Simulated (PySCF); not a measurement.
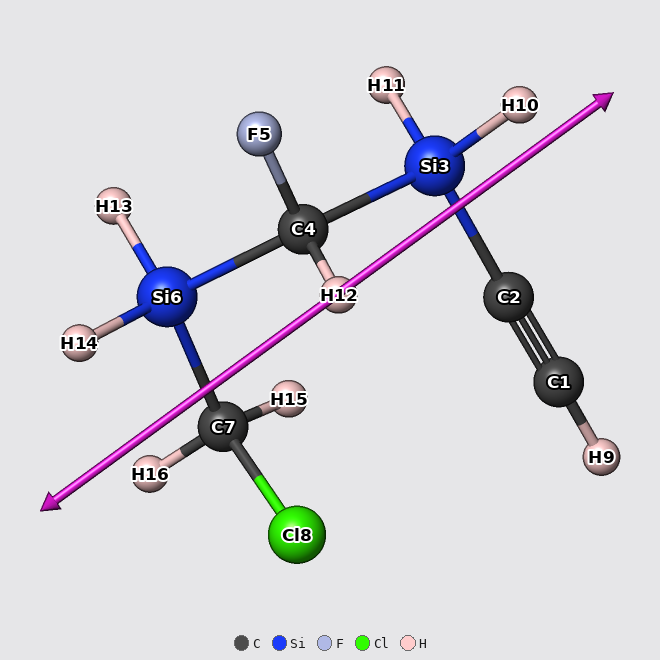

The double arrow shows the direction of the transition dipole to excited singlet state 5 (its length means nothing). The computed structure is the end point of a GFN2-xTB optimisation. No frequency run is at hand to confirm it as a minimum. Method: TDDFT B3LYP/def2-SVPD, vertical, gas phase, core orbitals frozen in the response (PySCF 2.14.0).

### Where does the transition lie, and how strong is it?

6.51 eV (190 nm), oscillator strength 0.020, of mixed character, with the largest part HOMO → LUMO+2 (weight 0.30); transition dipole 0.89 D.

The geometry is semi-empirical. Around Si such bond lengths and angles can be off by a tenth of an ångström or more and by several degrees, and values that hang on the shape move with them.

The TDDFT B3LYP/def2-SVPD run behind this (16 atoms in its input) took 1.7 min of wall time on one thread of Arm Neoverse N1, with a peak memory of 0.98 GiB. The host was shared, so the time is rough.
